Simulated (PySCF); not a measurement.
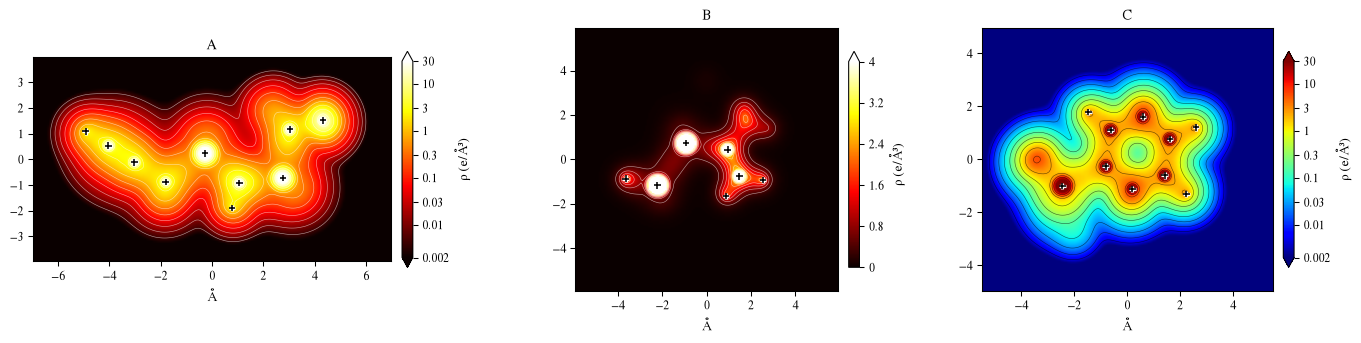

The total electron density of 3 systems, each on a plane through atoms (crosses mark nuclei in the plane).

The calculation used PBE0/pcSseg-1, SCF density, gas phase, non-relativistic (PySCF 2.14.0).

System 1: C₅H₁₂SSi₂, the plane of atoms Si7, Si8 and H20. Geometry: GFN2-xTB.

```xyz
20

C     0.2067    2.1487   -0.3395
C    -0.1220    0.8720   -0.4845
C    -1.5453    0.4566   -0.7306
C    -2.0971   -0.4192    0.3993
C    -1.4876   -1.8106    0.4486
S     0.2072   -1.8485    1.1255
Si    1.1421   -0.5260   -0.3086
Si    3.2122    0.1159    0.4712
H     1.2233    2.4554   -0.1530
H    -0.5221    2.9435   -0.4093
H    -1.6018   -0.1038   -1.6691
H    -2.1768    1.3436   -0.8298
H    -3.1761   -0.5312    0.2574
H    -1.9360    0.0791    1.3582
H    -2.0606   -2.4528    1.1169
H    -1.4620   -2.2664   -0.5420
H     1.0954   -1.2757   -1.5793
H     3.1579    0.8596    1.7298
H     3.8263    0.9901   -0.5303
H     4.1109   -1.0196    0.6659
```

System 2: C₄H₈F₃NSi₂ (SMILES C#CC[SiH2]N[SiH2]C(F)(F)F), the plane of atoms Si4, N5 and H16. Geometry: GFN2-xTB.

```yaml
atoms:
  - { symbol: C, position_ang: [4.2729, 0.5132, 0.5819] }
  - { symbol: C, position_ang: [3.2561, -0.1152, 0.5204] }
  - { symbol: C, position_ang: [2.0288, -0.8663, 0.4429] }
  - { symbol: Si, position_ang: [0.5917, 0.2057, -0.2167] }
  - { symbol: N, position_ang: [-0.7618, -0.9258, -0.2655] }
  - { symbol: Si, position_ang: [-2.3987, -0.7467, -0.7329] }
  - { symbol: C, position_ang: [-2.6303, 1.1647, -0.9081] }
  - { symbol: F, position_ang: [-2.4632, 1.8311, 0.2524] }
  - { symbol: F, position_ang: [-3.8663, 1.4893, -1.3418] }
  - { symbol: F, position_ang: [-1.7756, 1.7341, -1.7847] }
  - { symbol: H, position_ang: [5.1683, 1.0557, 0.6394] }
  - { symbol: H, position_ang: [1.7929, -1.2485, 1.4393] }
  - { symbol: H, position_ang: [2.1917, -1.7289, -0.2085] }
  - { symbol: H, position_ang: [0.8786, 0.6759, -1.5713] }
  - { symbol: H, position_ang: [0.2741, 1.2847, 0.7150] }
  - { symbol: H, position_ang: [-0.5134, -1.8753, -0.0350] }
  - { symbol: H, position_ang: [-3.3315, -1.1551, 0.3143] }
  - { symbol: H, position_ang: [-2.7231, -1.2861, -2.0527] }
```

System 3: C₄H₄N₂O₃S (SMILES O=S(=O)(O)c1cnccn1), the plane of atoms N7, C6 and H12. Geometry: GFN2-xTB.

```json
{"atom": "O", "x (Å)": "2.5979", "y (Å)": "0.0588", "z (Å)": "-1.4907"}
{"atom": "S", "x (Å)": "2.0583", "y (Å)": "-0.1919", "z (Å)": "-0.1988"}
{"atom": "O", "x (Å)": "2.6148", "y (Å)": "0.4596", "z (Å)": "0.9445"}
{"atom": "O", "x (Å)": "2.0802", "y (Å)": "-1.7714", "z (Å)": "0.0637"}
{"atom": "C", "x (Å)": "0.2886", "y (Å)": "0.1123", "z (Å)": "-0.2481"}
{"atom": "C", "x (Å)": "-0.2998", "y (Å)": "0.8347", "z (Å)": "-1.2720"}
{"atom": "N", "x (Å)": "-1.6059", "y (Å)": "1.0556", "z (Å)": "-1.2730"}
{"atom": "C", "x (Å)": "-2.3090", "y (Å)": "0.5581", "z (Å)": "-0.2675"}
{"atom": "C", "x (Å)": "-1.7095", "y (Å)": "-0.1736", "z (Å)": "0.7529"}
{"atom": "N", "x (Å)": "-0.4018", "y (Å)": "-0.3920", "z (Å)": "0.7557"}
{"atom": "H", "x (Å)": "2.0432", "y (Å)": "-1.9332", "z (Å)": "1.0090"}
{"atom": "H", "x (Å)": "0.2849", "y (Å)": "1.2262", "z (Å)": "-2.0905"}
{"atom": "H", "x (Å)": "-3.3724", "y (Å)": "0.7502", "z (Å)": "-0.2878"}
{"atom": "H", "x (Å)": "-2.2701", "y (Å)": "-0.5937", "z (Å)": "1.5755"}
```

Q: Which map belongs to which system?

A: Panel A is system 2, C₄H₈F₃NSi₂: the plane holds C, Si, N, F and H. C–C (1.20 Å): ρ at the midpoint is about 2.7 e/Å³. Panel B is system 1, C₅H₁₂SSi₂: the plane holds C, Si and H. C–C (1.33 Å): the density is about 2.3 e/Å³ at the midpoint. Panel C is system 3, C₄H₄N₂O₃S: the plane holds S, C, N and H. C–N (1.32 Å): ρ is about 2.5 e/Å³ halfway.

Timing: 3 timed runs behind this (PBE0/pcSseg-1 NMR shielding; inputs of 14 to 20 atoms) took 51 to 72 s of wall time each, on one thread of various Arm Neoverse and Intel Xeon processors. The hosts were shared, so the times are rough.
